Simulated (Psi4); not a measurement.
# BPH4 (SMILES BP), step by step

Wanted: a structure relaxation (wB97X-D/6-31G*), then vibrational wavenumbers, then a single-point energy (CCSD(T)/cc-pVTZ), then the excited states (TD-wB97X-D/6-31G*) of BPH4. 

The calculation is run with Psi4 1.11.

**1. The system as given**

BPH4 has 6 atoms, charge 0, and is taken as a singlet. As SMILES, `BP`. The shape is that of a GFN2-xTB optimisation. The run starts from this shape.

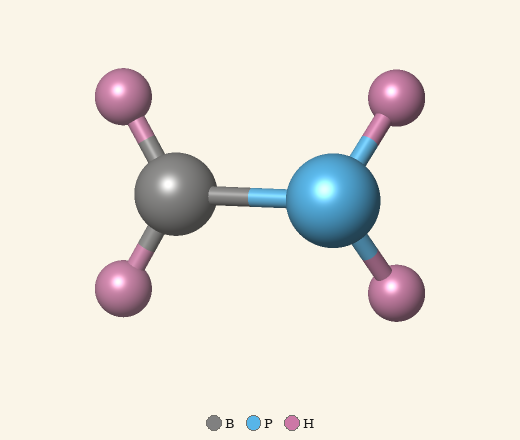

Viewed from a chosen angle; boron grey, phosphorus blue, hydrogen pink.

**2. A geometry optimisation at wB97X-D/6-31G(d) (density fitting, Cartesian functions) (run 1)**

The input, calc.py:

```python
import psi4

psi4.set_memory('1600 MB')
psi4.set_num_threads(1)
psi4.set_output_file('bh4p.out', False)

molecule = psi4.geometry("""
0 1
B      0.00502667    -1.64020669     0.22465064
P      0.71571487     1.75512093     0.49062959
H     -1.46918647    -2.55337904     1.59290684
H      1.24576415    -2.91182229    -1.08834997
H      1.13215382     2.49264324    -1.97234495
H     -1.62945415     2.85764385     0.75250784
units au
symmetry c1
""")

psi4.set_options(dict(basis='6-31G*', geom_maxiter=60))

E = psi4.optimize('WB97X-D')
print(f'WB97X-D energy: {E:.10f} Eh')
print(molecule.to_string(dtype='xyz', units='Angstrom'))
```

Run with:

```sh
$ python calc.py
```

bh4p.out:

```text
Psi4 1.11 release

gradient() will perform analytic gradient computation.

   => Loading Basis Set <=

    Name: 6-31G*
    Role: ORBITAL
    Keyword: BASIS

   => WB97X-D: Empirical Dispersion <=

    Chai and Head-Gordon Dispersion Correction

        s6 =       1.000000

         ---------------------------------------------------------
                                   SCF
                              RKS Reference
                        1 Threads,   1525 MiB Core
         ---------------------------------------------------------

  ==> Geometry <==

    Molecular point group: c1
    Full point group: C1

    Geometry (in Bohr), charge = 0, multiplicity = 1:

       Center              X                  Y                   Z               Mass
    ------------   -----------------  -----------------  -----------------  -----------------
         B           -0.462161320034    -2.426686004811    -0.143691146266    11.009305360000
         P            0.248526879966     0.968641615189     0.122287803734    30.973761998420
         H           -1.936374460034    -3.339858354811     1.224565053734     1.007825032230
         H            0.778576159966    -3.698301604811    -1.456691756266     1.007825032230
         H            0.664965829966     1.706163925189    -2.340686736266     1.007825032230
         H           -2.096642140034     2.071164535189     0.384166053734     1.007825032230

  Running in c1 symmetry.

  Rotational constants: A =      3.03400  B =      0.44703  C =      0.41537 [cm^-1]
  Rotational constants: A =  90956.93557  B =  13401.76034  C =  12452.53370 [MHz]
  Nuclear repulsion =   46.914828271215498

  Charge       = 0
  Multiplicity = 1
  Electrons    = 24
  Nalpha       = 12
  Nbeta        = 12

  ==> Algorithm <==

  SCF Algorithm Type is DF.
  DIIS enabled.
  MOM disabled.
  Fractional occupation disabled.
  Guess Type is SAD.
  Energy threshold   = 1.00e-08
  Density threshold  = 1.00e-08
  Integral threshold = 1.00e-12

  ==> Primary Basis <==

  Basis Set: 6-31G*
    Blend: 6-31G*
    Number of shells: 22
    Number of basis functions: 42
    Number of Cartesian functions: 42
    Spherical Harmonics?: false
    Max angular momentum: 2

  ==> DFT Potential <==

   => LibXC <=

    Version 7.1.2

   => Composite Functional: WB97X-D <=

    wB97X-D Hyb-GGA Exchange-Correlation Functional

    Deriv               =              1
    GGA                 =           TRUE
    Meta                =          FALSE

    Exchange Hybrid     =           TRUE
    MP2 Hybrid          =          FALSE

   => Exchange-Correlation Functionals <=

    1.0000   wB97X-D range-separated functional

   => Exact (HF) Exchange <=

    0.7780            HF,LR [omega = 0.2000]
    0.2220               HF

   => LibXC Density Thresholds  <==

    XC_HYB_GGA_XC_WB97X_D:  1.00E-14

   => Molecular Quadrature <=

    Radial Scheme          =       TREUTLER
    Pruning Scheme         =           NONE
    Nuclear Scheme         =       TREUTLER

    Blocking Scheme        =         OCTREE
    BS radius alpha        =              1
    Pruning alpha          =              1
    Radial Points          =             75
    Spherical Points       =            302
    Total Points           =         129987
    Total Blocks           =           1037
    Max Points             =            256
    Max Functions          =             42
    Weights Tolerance      =       1.00E-15

   => Loading Basis Set <=

    Name: (6-31G* AUX)
    Role: JKFIT
    Keyword: DF_BASIS_SCF

  ==> Integral Setup <==

  DFHelper Memory: AOs need 0.013 GiB; user supplied 0.972 GiB.
  SCF_SUBTYPE=INCORE selected. In-core MEM_DF algorithm will be used.
  Using in-core AOs.

  ==> MemDFJK: Density-Fitted J/K Matrices <==

    J tasked:                   Yes
    K tasked:                   Yes
    wK tasked:                  Yes
    Omega:                2.000E-01
    Memory [MiB]:               995
    Algorithm:                 Core
    Schwarz Cutoff:           1E-12
    Mask sparsity (%):       0.0000
    Fitting Condition:        1E-10

   => Auxiliary Basis Set <=

  Basis Set: (6-31G* AUX)
    Blend: CC-PVDZ-JKFIT
    Number of shells: 96
    Number of basis functions: 311
    Number of Cartesian functions: 311
    Spherical Harmonics?: false
    Max angular momentum: 3

  Cached 100.0% of DFT collocation blocks in 0.146 [GiB].

  Minimum eigenvalue in the overlap matrix is 6.9544506662E-03.
  Reciprocal condition number of the overlap matrix is 1.1997365873E-03.
    Using symmetric orthogonalization.

  ==> Pre-Iterations <==

  SCF Guess: Superposition of Atomic Densities via on-the-fly atomic UHF (no occupation information).

   -------------------------
    Irrep   Nso     Nmo
   -------------------------
     A         42      42
   -------------------------
    Total      42      42
   -------------------------

  ==> Iterations <==

                           Total Energy        Delta E     RMS |[F,P]|

[... 1 line left out ...]
   @DF-RKS iter   1:  -368.50943951675907   -5.02112e-01   4.82989e-03 ADIIS/DIIS
[... 2 lines left out ...]
   @DF-RKS iter   4:  -368.54386941649102   -2.94798e-04   1.56742e-04 ADIIS/DIIS
[... 2 lines left out ...]
   @DF-RKS iter   7:  -368.54393787338813   -5.06080e-07   2.00444e-06 DIIS
[... 2 lines left out ...]
   @DF-RKS iter  10:  -368.54393788909215   -1.16586e-10   2.38857e-08 DIIS
[... 26 lines left out ...]
    Final Occupation by Irrep:
[... 10 lines left out ...]
    One-Electron Energy =                -600.3946843618293769
[... 2 lines left out ...]
    Empirical Dispersion Energy =          -0.0010886902124594
[... 16 lines left out ...]
 Dipole X            :          0.9332592           -1.1723780           -0.2391188
[... 77 lines left out ...]
    Weights Tolerance      =       1.00E-15
[... 56 lines left out ...]
	   Step    Total Energy     Delta E     Max Force     RMS Force      Max Disp      RMS Disp   ~
[... 125 lines left out ...]
                           Total Energy        Delta E     RMS |[F,P]|
[... 3 lines left out ...]
   @DF-RKS iter   2:  -368.54624241665726   -5.95726e-05   8.64510e-05 DIIS
[... 2 lines left out ...]
   @DF-RKS iter   5:  -368.54625145453957   -6.18821e-08   2.06129e-06 DIIS
[... 2 lines left out ...]
   @DF-RKS iter   8:  -368.54625147334576   -1.43245e-10   2.33745e-08 DIIS
[... 8 lines left out ...]
    Final Occupation by Irrep:
[... 10 lines left out ...]
    One-Electron Energy =                -598.4537101048566683
[... 2 lines left out ...]
    Empirical Dispersion Energy =          -0.0011558127086757
[... 16 lines left out ...]
 Dipole X            :          0.9288211           -1.1619481           -0.2331269
[... 45 lines left out ...]
    Weights Tolerance      =       1.00E-15
[... 56 lines left out ...]
	   Step    Total Energy     Delta E     Max Force     RMS Force      Max Disp      RMS Disp
[... 94 lines left out ...]
                           Total Energy        Delta E     RMS |[F,P]|
[... 3 lines left out ...]
   @DF-RKS iter   2:  -368.54604745944050   -2.35504e-05   3.59376e-05 DIIS
[... 2 lines left out ...]
   @DF-RKS iter   5:  -368.54605215129794   -1.11897e-07   1.88183e-06 DIIS
[... 2 lines left out ...]
   @DF-RKS iter   8:  -368.54605216635866   -3.09797e-11   2.32054e-08 DIIS
[... 8 lines left out ...]
    Final Occupation by Irrep:
[... 10 lines left out ...]
    One-Electron Energy =                -598.4579741109391762
[... 2 lines left out ...]
    Empirical Dispersion Energy =          -0.0011487282467028
[... 16 lines left out ...]
 Dipole X            :          0.8353168           -1.0816896           -0.2463727
[... 45 lines left out ...]
    Weights Tolerance      =       1.00E-15
[... 56 lines left out ...]
	   Step    Total Energy     Delta E     Max Force     RMS Force      Max Disp      RMS Disp
[... 94 lines left out ...]
                           Total Energy        Delta E     RMS |[F,P]|
[... 3 lines left out ...]
   @DF-RKS iter   2:  -368.54630137131943   -1.22357e-05   2.38408e-05 DIIS
[... 2 lines left out ...]
   @DF-RKS iter   5:  -368.54630375253498   -5.22978e-08   1.29838e-06 DIIS
[... 2 lines left out ...]
   @DF-RKS iter   8:  -368.54630375884022   -1.26761e-11   1.58061e-08 DIIS
[... 26 lines left out ...]
    Final Occupation by Irrep:
[... 4 lines left out ...]

  @DF-RKS Final Energy:  -368.54630375884102

   => Energetics <=

    Nuclear Repulsion Energy =             45.9930088232615049
    One-Electron Energy =                -598.5442859319132367
    Two-Electron Energy =                 204.5309269822623151
    DFT Exchange-Correlation Energy =     -20.5248022111416333
    Empirical Dispersion Energy =          -0.0011514213100222
    VV10 Nonlocal Energy =                  0.0000000000000000
    Total Energy =                       -368.5463037588410202

Computation Completed

Properties will be evaluated at   0.000000,   0.000000,   0.000000 [a0]

Properties computed using the SCF density matrix

 Multipole Moments:

 ------------------------------------------------------------------------------------
     Multipole            Electronic (a.u.)      Nuclear  (a.u.)        Total (a.u.)
 ------------------------------------------------------------------------------------

 L = 1.  Multiply by 2.5417464519 to convert [e a0] to [Debye]
 Dipole X            :          0.9026512           -1.1399684           -0.2373172
 Dipole Y            :          0.9593735           -0.8756338            0.0837397
 Dipole Z            :          0.7861322           -1.0377562           -0.2516240
 Magnitude           :                                                    0.3558742

 ------------------------------------------------------------------------------------

	total time  =          2 seconds =       0.03 minutes

         ------------------------------------------------------------
                                   SCF GRAD
         ------------------------------------------------------------

  ==> Geometry <==

    Molecular point group: c1
    Full point group: C1

    Geometry (in Bohr), charge = 0, multiplicity = 1:

       Center              X                  Y                   Z               Mass
    ------------   -----------------  -----------------  -----------------  -----------------
         B           -0.449028757394    -2.474462157670    -0.123854483114    11.009305360000
         P            0.241522319099     0.987329024863     0.112592503866    30.973761998420
         H           -1.951598211433    -3.411662592488     1.277620813639     1.007825032230
         H            0.821968121282    -3.777928513032    -1.460171005710     1.007825032230
         H            0.752858135400     1.747090232980    -2.390581301505     1.007825032230
         H           -2.140887403144     2.129242491485     0.465760149520     1.007825032230

  Nuclear repulsion =   45.993008823261505

   => Molecular Quadrature <=

    Radial Scheme          =       TREUTLER
    Pruning Scheme         =           NONE
    Nuclear Scheme         =       TREUTLER

    Blocking Scheme        =         OCTREE
    BS radius alpha        =              1
    Pruning alpha          =              1
    Radial Points          =             75
    Spherical Points       =            302
    Total Points           =         130057
    Total Blocks           =           1034
    Max Points             =            256
    Max Functions          =             42
    Weights Tolerance      =       1.00E-15

  -Total Gradient:
     Atom            X                  Y                   Z
    ------   -----------------  -----------------  -----------------
       1        0.000034003975     0.000173347557     0.000011694995
       2        0.000142493943    -0.000046087315     0.000151360046
       3        0.000045227854    -0.000027535181    -0.000017360948
       4       -0.000021015648    -0.000018890829     0.000047569355
       5        0.000108058820     0.000109579266    -0.000056383347
       6       -0.000041384637     0.000129313925     0.000091228885

	total time  =          0 seconds =       0.00 minutes

    			-----------------------------------------

    			 OPTKING 3.0: for geometry optimizations

    			        with contributions from

    			-----------------------------------------

	                            ===> Fragment 1 <==

	 Z (Atomic Numbers)          Masses                          Geom
	       5.000000            11.009305         -0.44902876 -2.47446216 -0.12385448
	      15.000000            30.973762          0.24152232  0.98732902  0.11259250
	       1.000000             1.007825         -1.95159821 -3.41166259  1.27762081
	       1.000000             1.007825          0.82196812 -3.77792851 -1.46017101
	       1.000000             1.007825          0.75285814  1.74709023 -2.39058130
	       1.000000             1.007825         -2.14088740  2.12924249  0.46576015

	 - Coordinate -           - BOHR/RAD -       - ANG/DEG -
	 R(1,2)           =         3.537904           1.872178
	 R(1,3)           =         2.258361           1.195073
	 R(1,4)           =         2.258362           1.195074
[... 11 lines of this table left out ...]
	 D(4,1,2,6)       =         2.561651         146.771784

	        --- Internal Coordinate Step in ANG or DEG, aJ/ANG or AJ/DEG ---
	-------------------------------------------------------------------------------
	           Coordinate      Previous         Force          Change          New
	           ----------      --------        ------          ------        ------
	               R(1,2)       1.87218       -0.00022       -0.00004       1.87214
	               R(1,3)       1.19507        0.00003        0.00002       1.19509
	               R(1,4)       1.19507        0.00002        0.00002       1.19509
[... 11 lines of this table left out ...]
	           D(4,1,2,6)     146.77178       -0.00000       -0.02106     146.75073
	-------------------------------------------------------------------------------

	                                 ==> Convergence Check <==

	Measures of convergence in internal coordinates in au.

	Criteria marked as inactive (o), active & met (*), and active & unmet ( ).

	----------------------------------------------------------------------------------------------
	   Step    Total Energy     Delta E     Max Force     RMS Force      Max Disp      RMS Disp
	----------------------------------------------------------------------------------------------
	  Convergence Criteria     1.00e-06 *    3.00e-04 *             o    1.20e-03 *             o
	----------------------------------------------------------------------------------------------
	     4    -368.54630376   -2.52e-04      1.35e-04 *    6.60e-05 o    8.48e-04 *    3.72e-04 o  ~
	----------------------------------------------------------------------------------------------

Next Geometry in Ang
	Fragment 1 (Ang)

	    B  -0.2375453893  -1.3094333430  -0.0654712593
	    P   0.1278546628   0.5224309026   0.0596287992
	    H  -1.0329763358  -1.8049117823   0.6761738265
	    H   0.4351252767  -1.9987877345  -0.7729678660
	    H   0.3982028178   0.9241324605  -1.2648426426
	    H  -1.1327566669   1.1263117053   0.2463466697

    Final optimized geometry and variables:
    Molecular point group: c1
    Full point group: C1

    Geometry (in Bohr), charge = 0, multiplicity = 1:

    B           -0.449028757394    -2.474462157670    -0.123854483114
    P            0.241522319099     0.987329024863     0.112592503866
    H           -1.951598211433    -3.411662592488     1.277620813639
    H            0.821968121282    -3.777928513032    -1.460171005710
    H            0.752858135400     1.747090232980    -2.390581301505
    H           -2.140887403144     2.129242491485     0.465760149520

[set-up sections that repeat, and orbital energies of the middle runs, are left out above]
```

The script printed:

```text
Optimizer: Optimization complete!
WB97X-D energy: -368.5463037588 Eh
6
0 1 BH4P
B                    -0.237615785348    -1.309428982504    -0.065540969903
P                     0.127808107136     0.522472019390     0.059581387138
H                    -1.032741297874    -1.805374094440     0.676087818455
H                     0.434966797680    -1.999193672637    -0.772689219903
H                     0.398395368121     0.924520336277    -1.265041145010
H                    -1.132908824354     1.126746602484     0.246469656764
```

It took 11 s on 1 thread of Intel Xeon 6975P-C (Granite Rapids), shared host; peak memory 0.4 GiB.

Steps, from the record of the run:

```csv
step,energy from the first frame kept (eV),largest force (eV/Å)
0,0.0000,0.8516
1,-0.0630,0.1487
2,-0.0575,0.3461
3,-0.0644,0.0109
```

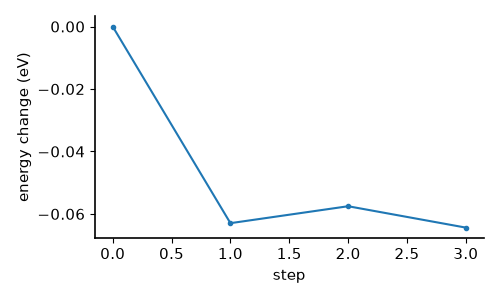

Energy along the run.

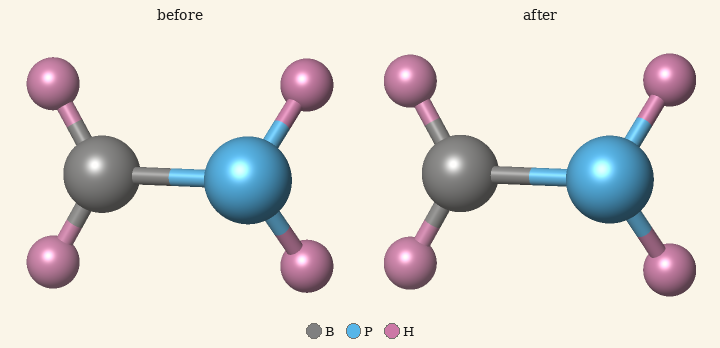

Before and after, at one scale.

After the run. Bond lengths: B1–P2 1.872 Å, B1–H3 1.195 Å, B1–H4 1.195 Å, P2–H5 1.410 Å, P2–H6 1.410 Å. Angles: B1–P2–H5 104.7°, B1–P2–H6 104.7°, P2–B1–H3 119.6°, P2–B1–H4 119.6°, H5–P2–H6 100.0°, H3–B1–H4 120.1°.

**3. The harmonic vibrations at wB97X-D/6-31G(d) (density fitting, Cartesian functions) (run 2)**

The input, bh4p.in:

```
memory 1.6 GB

molecule {
  0 1
  B      0.009609    -0.893242     0.129377
  P      0.375033     0.938659     0.254499
  H     -0.785516    -1.389187     0.871006
  H      0.682192    -1.583007    -0.577771
  H      0.645621     1.340707    -1.070123
  H     -0.885684     1.542934     0.441388
  units angstrom
}

set {
  basis                      6-31G*
  reference                  rks
  t                          400.0
  rotational_symmetry_number 1
}

e, wfn = frequencies('wb97x-d', return_wfn=True)
```

Run with:

```sh
$ psi4 -n 1 bh4p.in bh4p.out
```

bh4p.out, shortened:

```text
[...]
  Running in c1 symmetry.
[...]
  Nuclear repulsion =   45.993009082548987
[...]
  Multiplicity = 1
[...]
  Nalpha       = 12
  Nbeta        = 12
[...]
    Number of basis functions: 42
[...]
   @DF-RKS iter   1:  -368.51353960225384   -5.76552e-01   4.65667e-03 DIIS/ADIIS
[...]
   @DF-RKS iter  11:  -368.54630280700746   -4.54747e-12   5.17456e-09 DIIS
[...]
  @DF-RKS Final Energy:  -368.54630280700746
   => Energetics <=
    Nuclear Repulsion Energy =             46.0017557530236090
    One-Electron Energy =                -598.5619976704284682
    Two-Electron Energy =                 204.5403302113621180
    DFT Exchange-Correlation Energy =     -20.5252403512182262
    Empirical Dispersion Energy =          -0.0011507497465448
    VV10 Nonlocal Energy =                  0.0000000000000000
    Total Energy =                       -368.5463028070074643
[...]
  -Total Gradient:
     Atom            X                  Y                   Z
    ------   -----------------  -----------------  -----------------
       1        0.000025720316     0.000180889172     0.000023416825
       2        0.000267270082     0.000148655792    -0.000507042913
       3        0.000049985950    -0.000031984914    -0.000011039697
       4       -0.000025537879    -0.000012032219     0.000040464393
       5       -0.000109317500    -0.000064738177     0.000680356338
       6        0.000061785095     0.000102076024    -0.000011652045
[...]
  ==> Harmonic Vibrational Analysis <==
[...]
  Freq [cm^-1]                 461.2649            476.7968            542.3003
[...]
  IR activ [km/mol]            43.4706              0.6659              6.7511
[...]
  Freq [cm^-1]                 745.2761            904.5183            938.9034
[...]
  IR activ [km/mol]             9.2057              4.4715             14.6806
[...]
  Freq [cm^-1]                1152.5623           1209.7058           2503.9459
[...]
  IR activ [km/mol]            50.3047             33.8976             40.6273
[...]
  Freq [cm^-1]                2520.1534           2636.2672           2729.7146
[...]
  IR activ [km/mol]            52.7048             97.6420             91.5264
[...]
  Total E_0, Enthalpy at 0 [K]                                                         -368.50798177 [Eh]
[...]
  Total H, Enthalpy at  400.00 [K]                                                     -368.50080719 [Eh]
[...]
  Total G, Gibbs energy at  400.00 [K]                                                 -368.54237676 [Eh]
[...]
```

On the terminal:

```text
Warning: used thermodynamics relations inappropriate for low-frequency modes: ['461.2649' '476.7968' '542.3003']
```

Run time: 74 s. Hardware: 1 thread of Intel Xeon 6975P-C (Granite Rapids), shared host; peak memory 0.39 GiB.

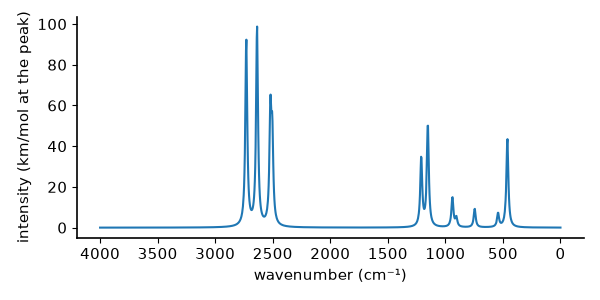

Harmonic infrared spectrum, unscaled, lines broadened by 10 cm⁻¹.

(Continued in part 2 of 2.)
